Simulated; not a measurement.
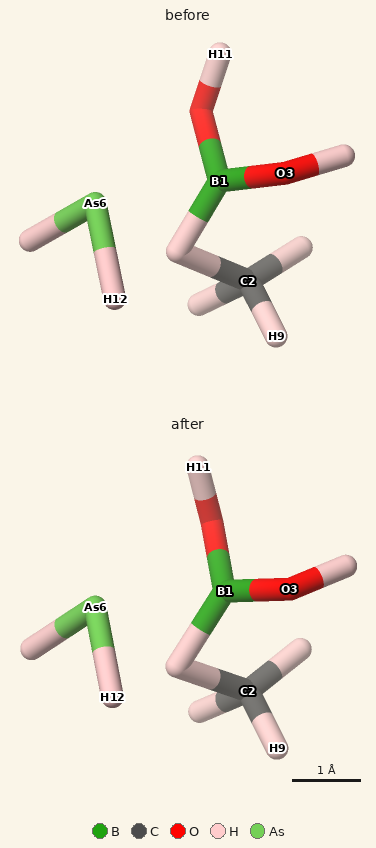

The structure of CH8AsBO2 before (top) and after (bottom) a constrained relaxation, at one scale.

Style: stick. Shown at a tilt.

The reaction that was planned forms B1–As6, C2–H5 and breaks B1–C2, H5–As6 (atoms numbered from 1 in input order).

Method: RKS PBE0-D4/def2-SVP.

The input:
```yaml
crystal:
  periodic: [false, false, false]
  atoms:
    - {symbol: B, position_ang: [-0.401400, 0.008200, -0.432200]}
    - {symbol: C, position_ang: [0.074400, -0.891100, 1.162800]}
    - {symbol: O, position_ang: [-0.103900, -0.829400, -1.524200]}
    - {symbol: O, position_ang: [-1.703800, 0.495300, -0.186000]}
    - {symbol: H, position_ang: [0.474800, 0.307900, 0.374800]}
    - {symbol: As, position_ang: [0.976400, 1.779600, -0.943000]}
    - {symbol: H, position_ang: [0.082800, -0.336600, 2.096000]}
    - {symbol: H, position_ang: [-0.785800, -1.550100, 1.177000]}
    - {symbol: H, position_ang: [0.979800, -1.477300, 1.050700]}
    - {symbol: H, position_ang: [-0.647400, -1.612300, -1.606700]}
    - {symbol: H, position_ang: [-2.258300, 0.481900, -0.963200]}
    - {symbol: H, position_ang: [2.302200, 1.140300, -0.603200]}
    - {symbol: H, position_ang: [1.010200, 2.483700, 0.397100]}
basis:
  gaussian: {orbitals: def2-SVP}
hamiltonian: {xc: pbe0, dispersion: d4}
relax: {f_tol: 0.04, max_steps: 150, escape_saddle: false, constraints: [{distance: [0, 5]}, {distance: [1, 4]}, {distance: [0, 1]}, {distance: [4, 5]}]}
```

Run as
```bash
dft run in.yaml --threads 8 --pin off --events-out ev --progress --plain --max-ram 19148MiB
```

Q: What changed between the two?

A: The atom that moves furthest after the best rigid fit is H11 (0.35 Å). Largest moves by element: H 0.35 Å, O 0.17 Å, As 0.11 Å, B 0.08 Å, C 0.02 Å. Near-neighbour distances that change, for instance: B1–H5 1.228 → 1.332 Å, C2–H8 1.084 → 1.099 Å, As6–H12 1.511 → 1.524 Å, As6–H13 1.514 → 1.527 Å. Among the angles between lasting bonds that change: B1–O3–H10 115.7° → 110.5°, H12–As6–H13 88.7° → 92.9°, O3–B1–H5 120.3° → 117.8°. Among other motions, groups turn about B1–O4 by about 35°. After 8 accepted moves (9 points after the start) the energy has fallen by 19.8 kJ/mol. Largest force component left free by the constraints: 1.2 eV/Å at the start, 0.026 eV/Å at the end. The line search rejected the trial step at point 7 of the run, counted from 0. Cost: 17 s on 8 threads of Arm Neoverse V1, with other jobs on the host.
